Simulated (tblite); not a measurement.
**Geometry relaxation, with input and output: C6H6F2 (part 1 of 2)**

C6H6F2, SMILES FC1=CC[C@H](F)C=C1, computed with GFN2-xTB geometry optimisation, gas phase (tblite 0.8.0).

It belongs to a series of runs on one base structure; here: constitutional isomer.

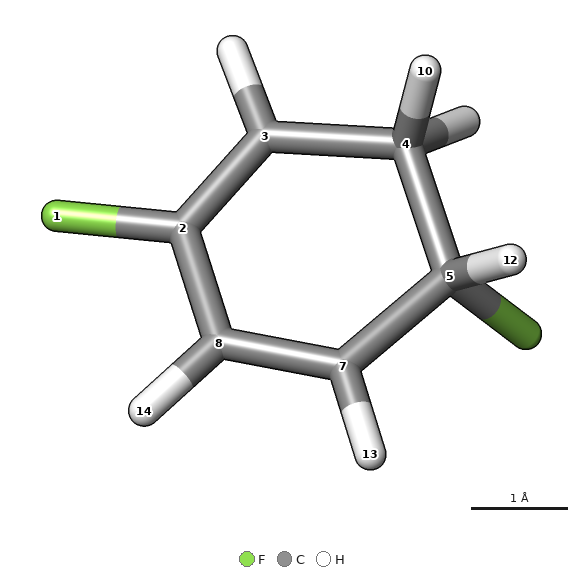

**Figure 1.** The structure as given in the input (stick view, seen at a tilt; atoms are numbered from 1 in the order of the input). Bond lengths as drawn: C–C 1.33 to 1.55 Å, C–F 1.36 Å and C–H 1.08 to 1.10 Å.

**The input**
```
{"job": {"kind": "relax", "xc": "GFN2-xTB", "basis": "xTB"}, "charge": 0, "multiplicity": 1}
F      2.878300     0.204600     0.438600
C      1.540700     0.115100     0.198500
C      0.736100     1.093500     0.591800
C     -0.757300     1.054800     0.325600
C     -1.294400    -0.298600    -0.199700
F     -2.031200    -0.889600     0.778500
C     -0.241300    -1.264000    -0.672800
C      1.074900    -1.058500    -0.466300
H      1.141900     1.966800     1.086200
H     -0.993100     1.837100    -0.385600
H     -1.286500     1.297200     1.260200
H     -1.991700    -0.101400    -1.028900
H     -0.590700    -2.171200    -1.148300
H      1.813800    -1.786400    -0.799900
```

The first line tells a small driver script what to run in tblite; the rest is the geometry in Å.

Run on 1 CPU thread, shared host.

Command:
```bash
OMP_NUM_THREADS=1 python <driver script> task.json out
```

**The program's output**
```
step      E/eV     max force
  0    -689.30504    1.233
  1    -689.34280    0.756
  2    -689.35050    0.267
  3    -689.35326    0.130
  4    -689.35581    0.115
  5    -689.35726    0.088
  6    -689.35815    0.079
  7    -689.35888    0.081
  8    -689.35953    0.069
  9    -689.36001    0.052
 10    -689.36027    0.034
 11    -689.36044    0.034
 12    -689.36064    0.043
 13    -689.36085    0.045
 14    -689.36105    0.040
 15    -689.36123    0.044
 16    -689.36146    0.046
 17    -689.36174    0.052
 18    -689.36200    0.039
 19    -689.36219    0.037
 20    -689.36236    0.038
 21    -689.36260    0.054
 22    -689.36298    0.076
 23    -689.36353    0.076
 24    -689.36424    0.077
 25    -689.36513    0.084
 26    -689.36623    0.090
 27    -689.36754    0.112
 28    -689.36887    0.105
 29    -689.37009    0.084
 30    -689.37114    0.087
 31    -689.37196    0.071
 32    -689.37274    0.084
 33    -689.37354    0.113
 34    -689.37446    0.091
 35    -689.37552    0.066
 36    -689.37597    0.062
 37    -689.37651    0.059
 38    -689.37700    0.051
 39    -689.37747    0.050
 40    -689.37780    0.043
 41    -689.37803    0.043
 42    -689.37826    0.045
 43    -689.37854    0.044
 44    -689.37878    0.034
 45    -689.37894    0.029
 46    -689.37904    0.023
 47    -689.37913    0.028
 48    -689.37923    0.027
 49    -689.37933    0.029
 50    -689.37943    0.029
 51    -689.37954    0.033
 52    -689.37967    0.032
 53    -689.37979    0.027
 54    -689.37986    0.017
 55    -689.37989    0.011
 56    -689.37990    0.008
```

**Trajectory as extended XYZ (Å, eV, eV/Å), 34 of the 57 frames kept, from step=0 to step=56**
```
14
Properties=species:S:1:pos:R:3:forces:R:3 step=0 energy=-689.30504
F     2.8783    0.2046    0.4386   -0.2900  -0.0990  -0.1230
C     1.5407    0.1151    0.1985    0.3860   0.2670   0.2370
C     0.7361    1.0935    0.5918   -0.6510   0.3310   0.0380
C    -0.7573    1.0548    0.3256    0.6350  -0.2820   0.3790
C    -1.2944   -0.2986   -0.1997    0.6410   0.6630  -0.6550
F    -2.0312   -0.8896    0.7785   -0.4870  -0.4520   0.6050
C    -0.2413   -1.2640   -0.6728    0.8980   0.1330   0.1740
C     1.0749   -1.0585   -0.4663   -0.7250  -0.8700  -0.4880
H     1.1419    1.9668    1.0862   -0.1570  -0.0840  -0.0200
H    -0.9931    1.8371   -0.3856   -0.0260   0.2230  -0.1780
H    -1.2865    1.2972    1.2602    0.1120  -0.1030  -0.2100
H    -1.9917   -0.1014   -1.0289   -0.1140  -0.0970   0.0570
H    -0.5907   -2.1712   -1.1483   -0.0190   0.1390   0.0720
H     1.8138   -1.7864   -0.7999   -0.2040   0.2310   0.1130
14
Properties=species:S:1:pos:R:3:forces:R:3 step=2 energy=-689.35050
F     2.8726    0.2021    0.4356   -0.1000  -0.0390  -0.0630
C     1.5418    0.1208    0.2027   -0.0840  -0.1690  -0.0740
C     0.7275    1.0967    0.5916    0.0220   0.0820   0.0550
C    -0.7453    1.0512    0.3312    0.0530   0.0830  -0.1190
C    -1.2798   -0.2862   -0.2112    0.0610  -0.0100   0.0470
F    -2.0399   -0.8986    0.7891    0.0600  -0.0170  -0.0710
C    -0.2341   -1.2638   -0.6714    0.2370   0.0910   0.0440
C     1.0717   -1.0712   -0.4723   -0.2030   0.1440   0.0960
H     1.1373    1.9656    1.0862   -0.1450   0.0000   0.0200
H    -0.9929    1.8410   -0.3879    0.0690   0.0040   0.0640
H    -1.2838    1.2942    1.2552    0.0560  -0.0930  -0.0820
H    -1.9945   -0.1039   -1.0274   -0.0320  -0.0510   0.0720
H    -0.5910   -2.1660   -1.1457   -0.0720   0.0620   0.0300
H     1.8096   -1.7823   -0.7978    0.0790  -0.0880  -0.0190
14
Properties=species:S:1:pos:R:3:forces:R:3 step=3 energy=-689.35326
F     2.8710    0.2014    0.4345   -0.0980  -0.0470  -0.0630
C     1.5396    0.1189    0.2018   -0.0070  -0.0140   0.0130
C     0.7281    1.0974    0.5922   -0.0100   0.0230   0.0110
C    -0.7440    1.0524    0.3296    0.0460   0.0160  -0.0570
C    -1.2779   -0.2859   -0.2109    0.0100  -0.0040   0.0180
F    -2.0394   -0.8993    0.7885    0.0770  -0.0060  -0.0640
C    -0.2326   -1.2630   -0.6712    0.1050   0.0720   0.0280
C     1.0709   -1.0692   -0.4707   -0.0580  -0.0440   0.0010
H     1.1349    1.9656    1.0865   -0.1070   0.0330   0.0400
H    -0.9918    1.8411   -0.3870    0.0540   0.0480   0.0160
H    -1.2828    1.2927    1.2537    0.0480  -0.0790  -0.0680
H    -1.9951   -0.1048   -1.0264   -0.0070  -0.0490   0.0780
H    -0.5919   -2.1645   -1.1450   -0.0590   0.0580   0.0290
H     1.8103   -1.7833   -0.7979    0.0080  -0.0080   0.0200
14
Properties=species:S:1:pos:R:3:forces:R:3 step=5 energy=-689.35726
F     2.8643    0.1974    0.4294    0.0610  -0.0260  -0.0120
C     1.5355    0.1173    0.2022    0.0220   0.0690   0.0400
C     0.7281    1.0987    0.5930   -0.0040  -0.0300  -0.0250
C    -0.7397    1.0538    0.3251   -0.0440  -0.0380  -0.0080
C    -1.2735   -0.2843   -0.2108   -0.0290   0.0010  -0.0250
F    -2.0346   -0.9013    0.7853    0.0770  -0.0020   0.0150
C    -0.2294   -1.2596   -0.6705   -0.0710  -0.0080  -0.0290
C     1.0711   -1.0701   -0.4688    0.0430  -0.0710  -0.0290
H     1.1254    1.9680    1.0897   -0.0380   0.0510   0.0490
H    -0.9873    1.8451   -0.3857    0.0310   0.0690  -0.0380
H    -1.2788    1.2860    1.2479   -0.0030  -0.0240   0.0120
H    -1.9966   -0.1089   -1.0206   -0.0010  -0.0130   0.0130
H    -0.5963   -2.1582   -1.1418   -0.0440   0.0120   0.0020
H     1.8111   -1.7844   -0.7965   -0.0010   0.0090   0.0340
14
Properties=species:S:1:pos:R:3:forces:R:3 step=7 energy=-689.35888
F     2.8645    0.1938    0.4261    0.0720  -0.0030   0.0120
C     1.5353    0.1178    0.2034    0.0030   0.0180  -0.0010
C     0.7274    1.0996    0.5929    0.0300  -0.0240  -0.0100
C    -0.7397    1.0533    0.3215   -0.0180   0.0320  -0.0030
C    -1.2724   -0.2835   -0.2121   -0.0010   0.0020  -0.0260
F    -2.0275   -0.9028    0.7850    0.0380  -0.0160   0.0700
C    -0.2299   -1.2580   -0.6717    0.0160  -0.0120  -0.0310
C     1.0716   -1.0725   -0.4685   -0.0320   0.0350   0.0080
H     1.1174    1.9716    1.0939   -0.0270  -0.0010   0.0130
H    -0.9828    1.8508   -0.3868    0.0140   0.0070  -0.0090
H    -1.2770    1.2811    1.2456   -0.0300   0.0050   0.0260
H    -1.9979   -0.1118   -1.0173   -0.0390   0.0100  -0.0480
H    -0.6017   -2.1545   -1.1403   -0.0380  -0.0360  -0.0250
H     1.8122   -1.7854   -0.7939    0.0140  -0.0170   0.0240
14
Properties=species:S:1:pos:R:3:forces:R:3 step=8 energy=-689.35953
F     2.8667    0.1922    0.4250    0.0200   0.0040   0.0120
C     1.5359    0.1186    0.2040    0.0280  -0.0410  -0.0310
C     0.7275    1.0996    0.5926    0.0070   0.0250   0.0180
C    -0.7405    1.0537    0.3201    0.0190   0.0410   0.0030
C    -1.2725   -0.2833   -0.2133    0.0060   0.0050  -0.0140
F    -2.0233   -0.9037    0.7867    0.0280  -0.0120   0.0610
C    -0.2303   -1.2578   -0.6732    0.0290  -0.0080  -0.0290
C     1.0714   -1.0731   -0.4684   -0.0250   0.0620   0.0190
H     1.1136    1.9732    1.0961   -0.0240  -0.0330  -0.0090
H    -0.9806    1.8536   -0.3877    0.0040  -0.0200   0.0090
H    -1.2771    1.2792    1.2455   -0.0280   0.0130   0.0080
H    -1.9994   -0.1126   -1.0172   -0.0460   0.0090  -0.0460
H    -0.6050   -2.1540   -1.1403   -0.0210  -0.0340  -0.0260
H     1.8129   -1.7860   -0.7921    0.0040  -0.0130   0.0240
14
Properties=species:S:1:pos:R:3:forces:R:3 step=10 energy=-689.36027
F     2.8698    0.1909    0.4247   -0.0300   0.0050   0.0070
C     1.5379    0.1188    0.2038   -0.0030  -0.0070  -0.0140
C     0.7281    1.0997    0.5927    0.0030  -0.0060   0.0070
C    -0.7407    1.0550    0.3192    0.0230  -0.0050   0.0050
C    -1.2729   -0.2828   -0.2152    0.0010   0.0060  -0.0010
F    -2.0172   -0.9047    0.7909    0.0320   0.0100   0.0080
C    -0.2304   -1.2580   -0.6763    0.0070   0.0130  -0.0160
C     1.0709   -1.0720   -0.4682   -0.0070   0.0130  -0.0050
H     1.1090    1.9736    1.0981    0.0040  -0.0210  -0.0030
H    -0.9783    1.8557   -0.3885   -0.0050  -0.0230   0.0130
H    -1.2786    1.2781    1.2457   -0.0070   0.0160  -0.0250
H    -2.0028   -0.1131   -1.0189   -0.0220  -0.0020   0.0100
H    -0.6089   -2.1549   -1.1416    0.0170   0.0000  -0.0110
H     1.8133   -1.7867   -0.7887   -0.0130   0.0010   0.0250
14
Properties=species:S:1:pos:R:3:forces:R:3 step=12 energy=-689.36064
F     2.8694    0.1906    0.4251   -0.0100   0.0010   0.0050
C     1.5382    0.1188    0.2028   -0.0110   0.0130   0.0050
C     0.7287    1.0990    0.5931   -0.0170  -0.0070   0.0010
C    -0.7393    1.0552    0.3191   -0.0150  -0.0270  -0.0080
C    -1.2728   -0.2821   -0.2164   -0.0010  -0.0020  -0.0020
F    -2.0119   -0.9046    0.7937    0.0250   0.0080  -0.0080
C    -0.2302   -1.2572   -0.6790   -0.0290   0.0120  -0.0130
C     1.0703   -1.0708   -0.4685    0.0100  -0.0260  -0.0190
H     1.1074    1.9724    1.0990    0.0250   0.0030   0.0130
H    -0.9776    1.8550   -0.3880   -0.0010   0.0010  -0.0090
H    -1.2799    1.2789    1.2439    0.0030   0.0110  -0.0180
H    -2.0060   -0.1135   -1.0187    0.0000  -0.0030   0.0430
H    -0.6094   -2.1553   -1.1431    0.0280   0.0190  -0.0040
H     1.8126   -1.7871   -0.7853   -0.0070  -0.0030   0.0140
14
Properties=species:S:1:pos:R:3:forces:R:3 step=14 energy=-689.36105
F     2.8680    0.1902    0.4258    0.0080  -0.0030   0.0040
C     1.5376    0.1189    0.2017   -0.0100   0.0050   0.0140
C     0.7282    1.0980    0.5940   -0.0160   0.0070   0.0010
C    -0.7385    1.0544    0.3179   -0.0280   0.0070  -0.0150
C    -1.2724   -0.2813   -0.2179    0.0000  -0.0070   0.0060
F    -2.0035   -0.9043    0.7970   -0.0030  -0.0180   0.0060
C    -0.2309   -1.2551   -0.6833   -0.0080   0.0020  -0.0070
C     1.0693   -1.0702   -0.4698    0.0110  -0.0150  -0.0050
H     1.1065    1.9709    1.1011    0.0270   0.0040   0.0130
H    -0.9764    1.8544   -0.3881    0.0030   0.0170  -0.0360
H    -1.2812    1.2803    1.2404   -0.0010   0.0030   0.0040
H    -2.0105   -0.1141   -1.0155   -0.0040   0.0040   0.0350
H    -0.6085   -2.1543   -1.1453    0.0150   0.0110  -0.0140
H     1.8115   -1.7883   -0.7801    0.0060  -0.0180  -0.0070
14
Properties=species:S:1:pos:R:3:forces:R:3 step=15 energy=-689.36123
F     2.8675    0.1899    0.4262    0.0050  -0.0020   0.0040
C     1.5370    0.1190    0.2015   -0.0060  -0.0050   0.0130
C     0.7276    1.0978    0.5945   -0.0050   0.0120   0.0010
C    -0.7388    1.0541    0.3169   -0.0160   0.0300  -0.0110
C    -1.2723   -0.2811   -0.2183    0.0000  -0.0060   0.0140
F    -1.9996   -0.9045    0.7985   -0.0120  -0.0290   0.0150
C    -0.2312   -1.2540   -0.6854    0.0150  -0.0020  -0.0020
C     1.0690   -1.0703   -0.4706    0.0070   0.0020   0.0080
H     1.1068    1.9703    1.1023    0.0170  -0.0040   0.0070
H    -0.9757    1.8545   -0.3890    0.0030   0.0160  -0.0410
H    -1.2819    1.2811    1.2387   -0.0070   0.0020   0.0100
H    -2.0127   -0.1144   -1.0130   -0.0130   0.0060   0.0200
H    -0.6076   -2.1536   -1.1467    0.0040   0.0010  -0.0220
H     1.8112   -1.7894   -0.7779    0.0080  -0.0190  -0.0150
14
Properties=species:S:1:pos:R:3:forces:R:3 step=17 energy=-689.36174
F     2.8660    0.1893    0.4278   -0.0100   0.0000   0.0080
C     1.5352    0.1191    0.2018    0.0060  -0.0220   0.0080
C     0.7258    1.0979    0.5957    0.0210   0.0120  -0.0050
C    -0.7404    1.0556    0.3140    0.0230   0.0460   0.0050
C    -1.2720   -0.2811   -0.2184   -0.0020   0.0020   0.0220
F    -1.9900   -0.9073    0.8038   -0.0100  -0.0330   0.0180
C    -0.2312   -1.2513   -0.6912    0.0390  -0.0080   0.0150
C     1.0690   -1.0705   -0.4720   -0.0040   0.0230   0.0270
H     1.1090    1.9681    1.1061   -0.0110  -0.0180  -0.0080
H    -0.9741    1.8555   -0.3943    0.0010  -0.0040  -0.0280
H    -1.2843    1.2836    1.2350   -0.0150   0.0090   0.0040
H    -2.0195   -0.1145   -1.0052   -0.0240   0.0000  -0.0100
H    -0.6048   -2.1517   -1.1521   -0.0180  -0.0060  -0.0310
H     1.8107   -1.7932   -0.7730    0.0030   0.0000  -0.0250
14
Properties=species:S:1:pos:R:3:forces:R:3 step=19 energy=-689.36219
F     2.8644    0.1888    0.4300   -0.0010   0.0000   0.0170
C     1.5339    0.1185    0.2032    0.0100  -0.0130   0.0090
C     0.7251    1.0984    0.5962    0.0150  -0.0030  -0.0110
C    -0.7411    1.0588    0.3117    0.0190  -0.0030   0.0070
C    -1.2721   -0.2811   -0.2172   -0.0020   0.0030   0.0100
F    -1.9821   -0.9117    0.8093    0.0120  -0.0080   0.0020
C    -0.2302   -1.2495   -0.6954   -0.0020  -0.0040   0.0200
C     1.0695   -1.0704   -0.4721   -0.0090  -0.0010   0.0150
H     1.1113    1.9653    1.1092   -0.0180  -0.0020  -0.0080
H    -0.9727    1.8562   -0.4013    0.0050  -0.0230  -0.0020
H    -1.2873    1.2870    1.2318   -0.0060   0.0240  -0.0150
H    -2.0268   -0.1147   -0.9979   -0.0030  -0.0140  -0.0020
H    -0.6027   -2.1497   -1.1591   -0.0170   0.0160  -0.0190
H     1.8102   -1.7963   -0.7705   -0.0050   0.0280  -0.0240
14
Properties=species:S:1:pos:R:3:forces:R:3 step=20 energy=-689.36236
F     2.8640    0.1887    0.4312    0.0090  -0.0030   0.0190
C     1.5338    0.1179    0.2040    0.0070  -0.0020   0.0120
C     0.7253    1.0985    0.5960    0.0010  -0.0090  -0.0070
C    -0.7408    1.0600    0.3112    0.0030  -0.0290   0.0010
C    -1.2721   -0.2810   -0.2164    0.0000  -0.0020   0.0020
F    -1.9797   -0.9135    0.8111    0.0170   0.0050  -0.0020
C    -0.2299   -1.2492   -0.6960   -0.0250   0.0000   0.0130
C     1.0695   -1.0704   -0.4716   -0.0060  -0.0150   0.0040
H     1.1116    1.9644    1.1098   -0.0120   0.0110  -0.0040
H    -0.9722    1.8559   -0.4038    0.0080  -0.0250   0.0050
H    -1.2884    1.2886    1.2306    0.0020   0.0270  -0.0190
H    -2.0290   -0.1151   -0.9958    0.0110  -0.0170   0.0080
H    -0.6026   -2.1487   -1.1619   -0.0120   0.0270  -0.0100
H     1.8099   -1.7965   -0.7707   -0.0040   0.0310  -0.0220
14
Properties=species:S:1:pos:R:3:forces:R:3 step=22 energy=-689.36298
F     2.8630    0.1876    0.4369    0.0240  -0.0170   0.0190
C     1.5337    0.1155    0.2075   -0.0060   0.0210   0.0190
C     0.7261    1.0984    0.5953   -0.0330  -0.0170   0.0180
C    -0.7397    1.0620    0.3092   -0.0370  -0.0640  -0.0160
C    -1.2722   -0.2811   -0.2136    0.0010  -0.0210  -0.0090
F    -1.9688   -0.9194    0.8179    0.0090   0.0330   0.0110
C    -0.2301   -1.2477   -0.6978   -0.0450   0.0120  -0.0200
C     1.0688   -1.0709   -0.4696    0.0060  -0.0250  -0.0240
H     1.1113    1.9621    1.1121    0.0030   0.0360  -0.0020
H    -0.9692    1.8528   -0.4121    0.0160  -0.0190   0.0060
H    -1.2922    1.2966    1.2244    0.0230   0.0250  -0.0190
H    -2.0367   -0.1179   -0.9874    0.0370  -0.0190   0.0260
H    -0.6033   -2.1430   -1.1725   -0.0010   0.0350   0.0100
H     1.8089   -1.7953   -0.7725    0.0030   0.0200  -0.0180
14
Properties=species:S:1:pos:R:3:forces:R:3 step=24 energy=-689.36424
F     2.8612    0.1835    0.4511    0.0010  -0.0390   0.0150
C     1.5325    0.1107    0.2164   -0.0190   0.0200   0.0160
C     0.7252    1.0970    0.5962   -0.0410  -0.0160   0.0630
C    -0.7393    1.0629    0.3025   -0.0360  -0.0270  -0.0160
C    -1.2723   -0.2830   -0.2078   -0.0030  -0.0330   0.0080
F    -1.9410   -0.9303    0.8361   -0.0230   0.0500   0.0460
C    -0.2318   -1.2424   -0.7053    0.0030   0.0190  -0.0560
C     1.0664   -1.0723   -0.4669    0.0180   0.0170  -0.0470
H     1.1100    1.9586    1.1175   -0.0020   0.0380  -0.0190
H    -0.9607    1.8443   -0.4310    0.0210  -0.0090  -0.0180
H    -1.2993    1.3164    1.2077    0.0310   0.0010  -0.0020
H    -2.0535   -0.1260   -0.9653    0.0350  -0.0170   0.0140
H    -0.6051   -2.1276   -1.1970    0.0010   0.0040   0.0160
H     1.8070   -1.7924   -0.7763    0.0150  -0.0060  -0.0210
14
Properties=species:S:1:pos:R:3:forces:R:3 step=25 energy=-689.36513
F     2.8597    0.1794    0.4617   -0.0260  -0.0460   0.0140
C     1.5310    0.1078    0.2230   -0.0210   0.0040   0.0080
C     0.7234    1.0956    0.5987   -0.0250  -0.0120   0.0730
C    -0.7398    1.0627    0.2972   -0.0090   0.0190  -0.0030
C    -1.2724   -0.2851   -0.2035   -0.0050  -0.0240   0.0250
F    -1.9212   -0.9366    0.8504   -0.0340   0.0510   0.0570
C    -0.2327   -1.2378   -0.7125    0.0410   0.0150  -0.0530
C     1.0650   -1.0727   -0.4663    0.0170   0.0490  -0.0510
H     1.1089    1.9570    1.1210   -0.0160   0.0260  -0.0290
H    -0.9539    1.8379   -0.4449    0.0230  -0.0090  -0.0340
H    -1.3036    1.3307    1.1954    0.0200  -0.0180   0.0120
H    -2.0648   -0.1323   -0.9488    0.0170  -0.0180  -0.0020
H    -0.6062   -2.1164   -1.2141    0.0010  -0.0250   0.0080
H     1.8059   -1.7906   -0.7793    0.0180  -0.0120  -0.0240
14
Properties=species:S:1:pos:R:3:forces:R:3 step=27 energy=-689.36754
F     2.8531    0.1650    0.4921   -0.0650  -0.0470   0.0210
C     1.5254    0.0998    0.2418   -0.0140  -0.0350  -0.0190
C     0.7172    1.0905    0.6101    0.0260   0.0030   0.0360
C    -0.7413    1.0628    0.2834    0.0480   0.0970   0.0300
C    -1.2729   -0.2924   -0.1893    0.0040   0.0250   0.0410
F    -1.8714   -0.9492    0.8914   -0.0170   0.0480   0.0350
C    -0.2337   -1.2248   -0.7335    0.0530  -0.0140   0.0120
C     1.0627   -1.0711   -0.4687   -0.0020   0.0740  -0.0550
H     1.1047    1.9551    1.1273   -0.0460  -0.0060  -0.0240
H    -0.9341    1.8185   -0.4845    0.0270  -0.0180  -0.0510
H    -1.3134    1.3685    1.1628   -0.0240  -0.0510   0.0320
H    -2.0925   -0.1514   -0.9044   -0.0230  -0.0220  -0.0210
H    -0.6089   -2.0871   -1.2594    0.0190  -0.0650  -0.0080
H     1.8042   -1.7846   -0.7913    0.0140   0.0100  -0.0280
14
Properties=species:S:1:pos:R:3:forces:R:3 step=29 energy=-689.37009
F     2.8445    0.1485    0.5191   -0.0280  -0.0350   0.0330
C     1.5197    0.0924    0.2572   -0.0040  -0.0170  -0.0330
C     0.7127    1.0852    0.6228    0.0340   0.0200  -0.0480
C    -0.7405    1.0649    0.2753    0.0280   0.0430   0.0110
C    -1.2726   -0.2980   -0.1745    0.0120   0.0510  -0.0020
F    -1.8401   -0.9514    0.9247    0.0230   0.0330   0.0010
C    -0.2335   -1.2165   -0.7467   -0.0280  -0.0400   0.0680
C     1.0619   -1.0659   -0.4761   -0.0150   0.0120  -0.0360
H     1.0975    1.9573    1.1276   -0.0200  -0.0180   0.0320
H    -0.9159    1.7992   -0.5175    0.0290  -0.0060  -0.0260
H    -1.3197    1.3952    1.1402   -0.0530  -0.0430   0.0240
H    -2.1089   -0.1698   -0.8728   -0.0300  -0.0060  -0.0010
H    -0.6104   -2.0669   -1.2922    0.0480  -0.0430   0.0050
H     1.8045   -1.7748   -0.8092    0.0040   0.0490  -0.0280
```

Time and hardware: the GFN2-xTB geometry optimisation behind this (14 atoms in its input) took 0.47 s (wall time) on one thread of Arm Neoverse N1, with a peak memory of 0.18 GiB. The machine was shared, so the time is rough.
